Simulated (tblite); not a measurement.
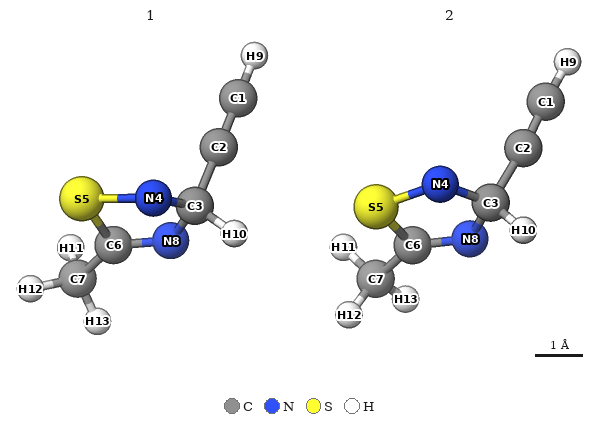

Two geometries of C5H5N2S (multiplicity 2), drawn at one scale. One is the start of a relaxation, the other its converged end. A ball-and-stick model, seen from a free direction.

The calculation used GFN2-xTB geometry optimisation, gas phase (tblite). 

Q: Which of the two is the end point?

A: Structure 2 is the relaxed one. The largest move after the best rigid fit is that of H12, 0.72 Å. Largest moves by element: H 0.72 Å, N 0.48 Å, S 0.21 Å, C 0.20 Å. Some distances before and after: N4–S5 1.801 → 1.589 Å, C3–N8 1.399 → 1.436 Å, C7–H12 1.121 → 1.089 Å, C3–N4 1.412 → 1.442 Å. Among the angles between lasting bonds that change: C3–N4–S5 99.7° → 111.5°, S5–C6–N8 104.6° → 111.3°, C3–N8–C6 119.7° → 113.2°. Groups turn about C6–C7 by about 35°. The energy falls by 23.8 kcal/mol in 99 geometry steps.

Timing: the GFN2-xTB geometry optimisation behind this (13 atoms in its input) took 0.65 s (wall time) on one thread of Arm Neoverse V1, with a peak memory of 0.17 GiB. The host was shared, so the time is rough.
